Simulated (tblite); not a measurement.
# Run report: C2HF4, polarizability calculation

C2HF4, multiplicity 2, SMILES F[CH]C(F)(F)F, computed with GFN2-xTB, U-SCC (tblite 0.8.0).

The geometry comes from this level: GFN2-xTB.

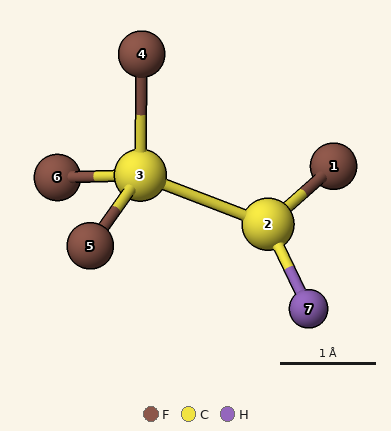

*The input geometry (ball-and-stick view, seen at a tilt; atoms are numbered from 1 in the order of the input).*

Input (calc.py):
```python
# GFN2-xTB finite-field polarizability
import json
import numpy as np
from tblite.interface import Calculator
from tblite.library import ffi
from tblite.interface import symbols_to_numbers

symbols = list(map(str, np.loadtxt("geom.xyz", skiprows=2, usecols=0, dtype=str, ndmin=1)))
numbers = np.array(symbols_to_numbers(symbols))
positions = np.loadtxt("geom.xyz", skiprows=2, usecols=(1, 2, 3), ndmin=2) / 0.5291772

def dipole(field):
    calc = Calculator("GFN2-xTB", numbers, positions, charge=0, uhf=1)
    calc.set("verbosity", 0)
    calc.set("accuracy", 0.01)
    calc.add("spin-polarization", 1.0)
    calc.add("electric-field", ffi.new("double[3]", list(field)))
    return calc.singlepoint()

F = 0.001  # field step, atomic units
sp = dipole([0.0, 0.0, 0.0])
alpha = np.array([(dipole(F * v).get('dipole') - dipole(-F * v).get('dipole')) / (2 * F) for v in np.eye(3)])
print(f"E = {sp.get('energy'):.8f} Eh")
print("polarizability tensor (bohr^3)")
for row in alpha:
    print("".join(f"{v:12.4f}" for v in row))
w = np.linalg.eigvalsh((alpha + alpha.T) / 2)
print("principal values", np.round(w, 3), " isotropic %.3f" % w.mean())
out = {k: np.asarray(sp.get(k)).tolist() for k in ("energy", "gradient", "charges", "dipole", "orbital-energies", "orbital-occupations")}
out.update(symbols=symbols, positions=(positions * 0.529177210903).tolist(), alpha=alpha.tolist())
json.dump(out, open("results.json", "w"))
```

File geom.xyz:
```
7
start geometry
F      0.028520    -1.672150     0.895930
C      0.427400    -0.779760     0.004100
C     -0.263590     0.530890    -0.056380
F     -1.578170     0.430140    -0.324690
F      0.278750     1.283480    -1.018790
F     -0.179530     1.236000     1.089540
H      1.286630    -1.028600    -0.589710
```

Run on 1 thread of Intel Xeon @ 2.50GHz (Skylake/Cascade Lake), 189 GiB of memory available, shared host.

Launched with:
```bash
python calc.py
```

Log:
```
E = -23.64106817 Eh
polarizability tensor (bohr^3)
     12.2258     -0.5560     -1.8393
     -0.5559     14.6263     -2.0748
     -1.8394     -2.0749     12.8404
principal values [ 9.95  13.654 16.088]  isotropic 13.231
```

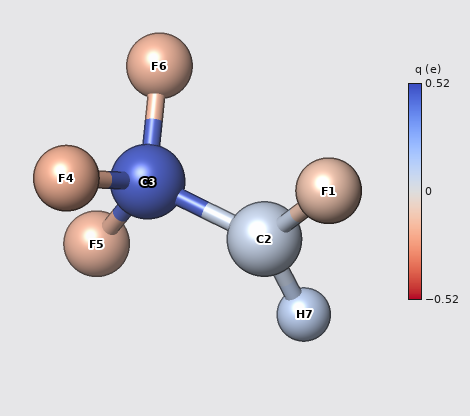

*Mulliken charges, as the colour of each atom (ball-and-stick view, seen at a tilt; atoms are numbered from 1 in the order of the input).*

By element: F −0.19 to −0.11, C +0.07 to +0.49 and H +0.12 e.

Summary:

```csv
quantity,value
outcome,converged
total energy,−23.641068 hartree
basis functions,25
largest force,0.219 eV/Å
dipole moment,2.45 D
peak memory,0.067 GiB
```

The tblite run behind this (7 atoms in its input) took 0.45 s of wall time on one thread of Intel Xeon at 2.5 GHz (Skylake/Cascade Lake). The machine was shared with other jobs.
